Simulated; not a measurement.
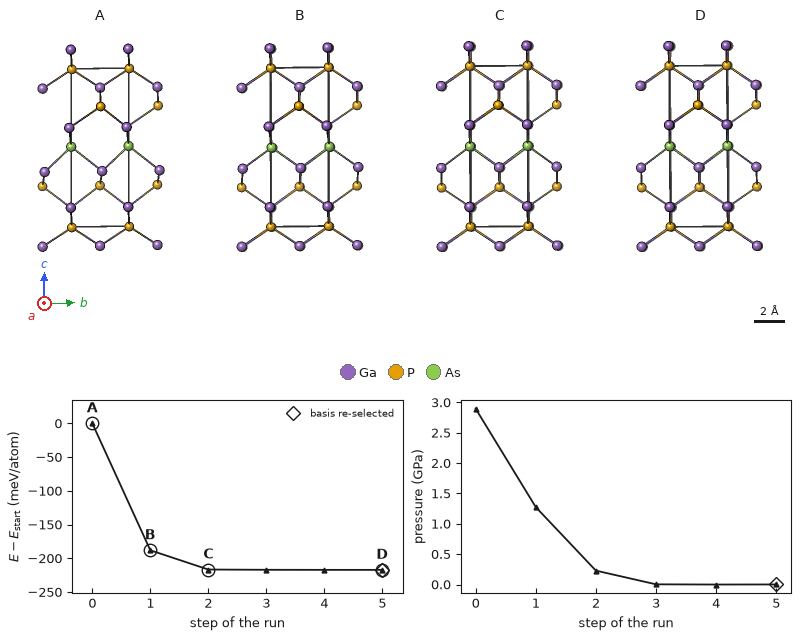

Frames of a relaxation of a crystal of Ga₄AsP₃ (a generated structure, set up in P1) (coarse preliminary run), marked on the history of the run. The picture is a ball-and-stick view of the cell of the calculation, seen along the a axis.

These are results of DFT PBE, scalar-relativistic, plane waves, PAW, not measurements. Settings: plane-wave cutoff 420 eV; k-point mesh 4 × 4 × 2; occupations gaussian; smearing width 0.1 eV; no spin polarisation; cell and atoms relaxed; force threshold 0.025 eV/Å; at most 60 steps.

Describe the path.

Answer. The energy falls by 217 meV per atom in 4 accepted moves (5 points after the start). The largest force component goes from 3.8 to 0.0017 eV/Å. The pressure goes from 2.90 to 0.00 GPa. At 1 point the geometry stayed and the basis and grid were re-selected for the new cell (energy shift of less than 0.05 meV per atom at most each time). The largest move relative to the cell is that of a Ga atom, 0.27 Å along [−2 −2 1]. Largest moves by element: Ga 0.27 Å, P 0.24 Å, As 0.14 Å. The volume changes by +0.3 %, with a 4.031 → 3.953 Å (−1.9 %), b 3.941 → 3.953 Å (+0.3 %), c 10.839 → 11.036 Å (+1.8 %), α 89.1° → 90.0°, β 90.4° → 90.0°, γ 87.9° → 90.0°. Near-neighbour distances that change, for instance: Ga–P 2.696 → 2.396 Å, Ga–P 2.098 → 2.396 Å, As–Ga 2.719 → 2.456 Å, Ga–P 2.643 → 2.396 Å. Among the angles between lasting bonds that change: P–Ga–P 127.1° → 111.2°, Ga–P–Ga 127.1° → 111.2°, P–Ga–As 95.2° → 109.6°. The space group (tolerance 0.01 Å) goes from P1 (No. 1) to P-4m2 (No. 115). Energy changes below include the shifts from bases selected anew. From step 0 to 1: a Ga atom moves most (0.20 Å), volume −1.0 %, energy −188 meV per atom. From step 1 to 2: a Ga atom moves most (0.13 Å), volume +0.9 %, energy −28.5 meV per atom. From step 2 to 5: a Ga atom moves most (0.02 Å), volume +0.3 %, energy −0.5 meV per atom.

| step | E − E(0), meV/atom | largest force component, eV/Å | pressure, GPa | volume, Å³/atom | note |
| --- | --- | --- | --- | --- | --- |
| 0 | 0.00 | 3.7791 | 2.90 | 21.507 |  |
| 1 | -188.06 | 1.3340 | 1.28 | 21.291 |  |
| 2 | -216.58 | 0.0577 | 0.23 | 21.493 |  |
| 3 | -216.96 | 0.0206 | 0.00 | 21.560 |  |
| 4 | -217.06 | 0.0016 | 0.00 | 21.561 |  |
| 5 | -217.10 | 0.0017 | 0.00 | 21.561 | same geometry, new basis |

Time and hardware: the PBE cell relaxation behind this (8 atoms in its input) took 51 s of wall time on one thread of Intel Xeon 6975P-C (Granite Rapids), with a peak memory of 0.5 GiB. Launch command: `dft run input.yaml --threads 1 --pin off --max-ram 2560MiB --backend cpu --events-out ev --progress --plain --runs-dir out`. The host was shared with other jobs. The program was a development build.
